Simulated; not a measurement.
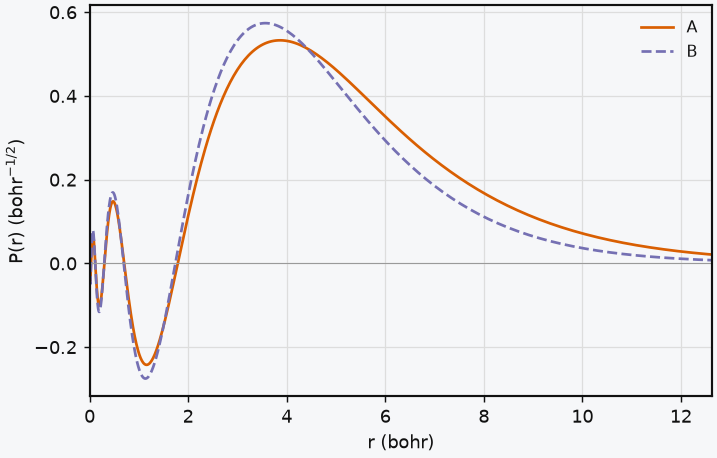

Two nuclei with the same 60 electrons, [Xe] 4f4 6s2 (high spin), were computed: Nd; Z = 60.5 with 60 electrons. All numbers are computed, not measured: scalar-relativistic Kohn-Sham, PBE, spin-polarised, spherical densities, finite nucleus (the in-house radial solver).

The plot shows P(r) = r R(r) of the 6s down orbital in both runs (large components where relativistic).

Question: Which curve belongs to which run?

Answer: A is Nd (⟨r⟩ = 4.51 bohr, eigenvalue −3.38 eV); B is Z = 60.5 with 60 electrons (⟨r⟩ = 4.05 bohr, eigenvalue −6.33 eV). The larger nuclear charge pulls the orbital in.

Cost: two timed runs behind this took 0.25 s of wall time each, on one thread (processor not recorded).
